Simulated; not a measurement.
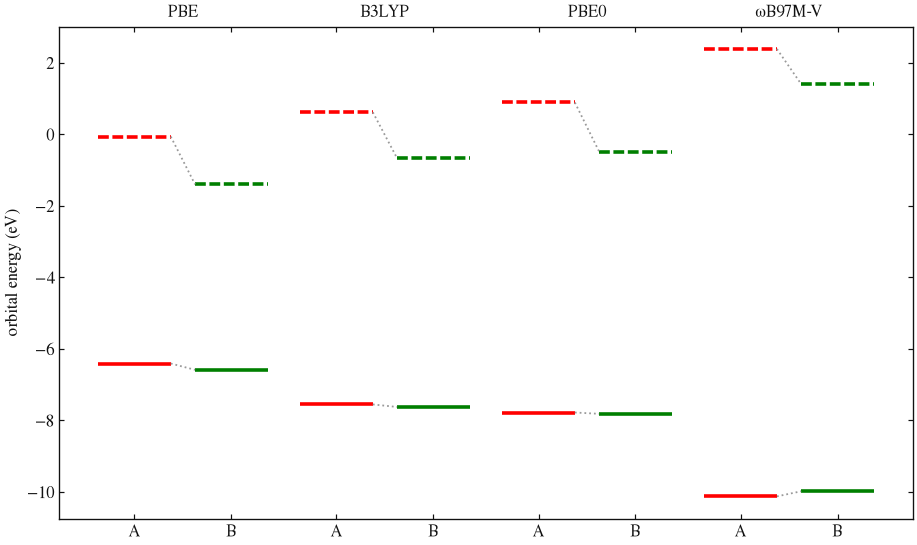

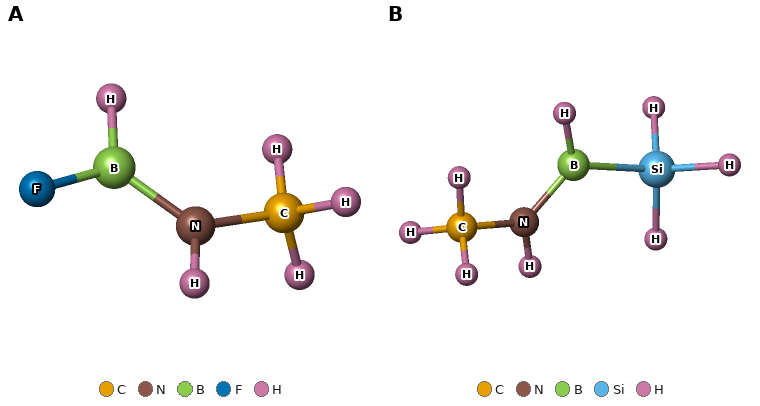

One change: A, CH₅BFN (SMILES CNBF), becomes B, CH₈BNSi (SMILES CNB[SiH3]). F on B is replaced by SiH₃. HOMO (solid) and LUMO (dashed) computed in def2-TZVPP at PBE0-D4/def2-TZVP geometries, both minima by their frequencies, gas phase. Empty levels above zero depend strongly on the basis.

### What does the change do to HOMO and LUMO?

PBE: the HOMO falls by 0.18 eV, the LUMO falls by 1.34 eV, and the separation goes from 6.35 to 5.19 eV. B3LYP: the HOMO falls by 0.07 eV, the LUMO falls by 1.29 eV, and the separation goes from 8.17 to 6.96 eV. PBE0: the HOMO falls by 0.04 eV, the LUMO falls by 1.37 eV, and the separation goes from 8.67 to 7.33 eV. ωB97M-V: the HOMO rises by 0.14 eV, the LUMO falls by 0.98 eV, and the separation goes from 12.51 to 11.39 eV.

### Do the functionals agree on the effect?

Not on every direction; the HOMO shift lies between −0.18 and 0.14 eV and the LUMO shift between −1.37 and −0.98 eV, while the separations themselves differ by up to 6.2 eV between functionals.

Caveats: one conformer of each flexible molecule.
